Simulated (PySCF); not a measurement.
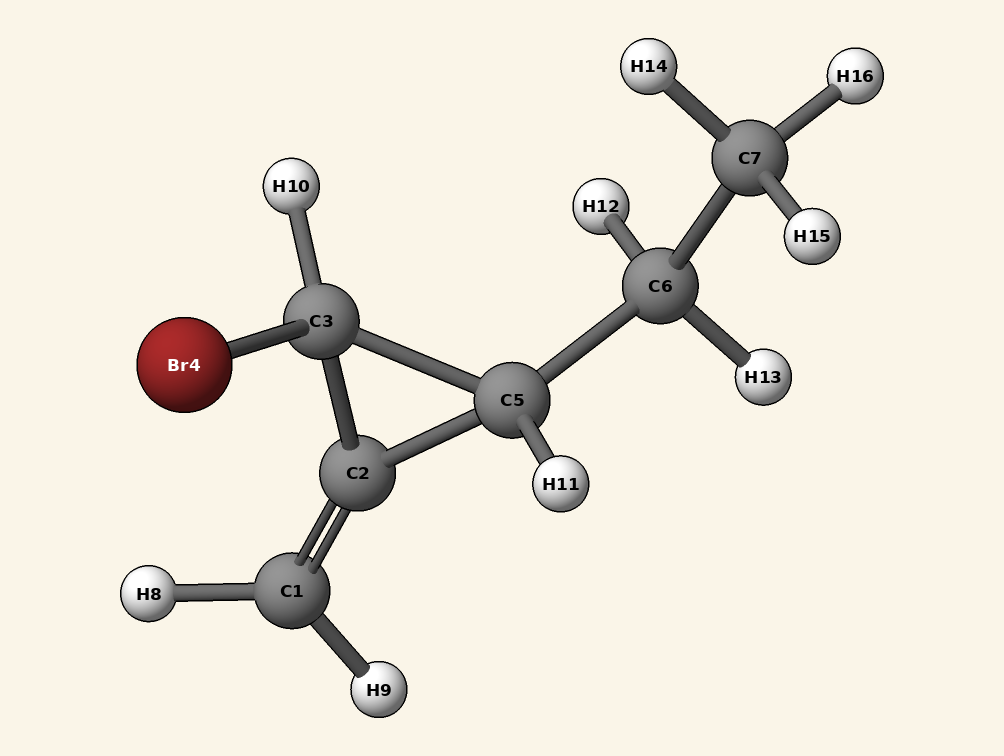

The questions are on isotropic NMR shieldings of the H atoms. Computed geometry: GFN2-xTB optimisation. No frequency run is at hand to confirm it as a minimum. Level of theory: GIAO PBE0/pcSseg-1 NMR shielding, non-relativistic, gas phase (PySCF 2.14.0).

Give the isotropic NMR shieldings of the H atoms atom by atom.

| atom | σ (ppm) |
| --- | --- |
| H8 | 25.54 |
| H9 | 25.66 |
| H10 | 28.73 |
| H11 | 30.11 |
| H12 | 31.02 |
| H13 | 29.69 |
| H14 | 30.37 |
| H15 | 30.49 |
| H16 | 30.48 |

The geometry is semi-empirical. Around Br such bond lengths and angles can be off by a tenth of an ångström or more and by several degrees, and values that hang on the shape move with them.

Timing: the PBE0/pcSseg-1 NMR shielding run behind this (16 atoms in its input) needed 34 s (wall time) on one thread (processor not recorded).
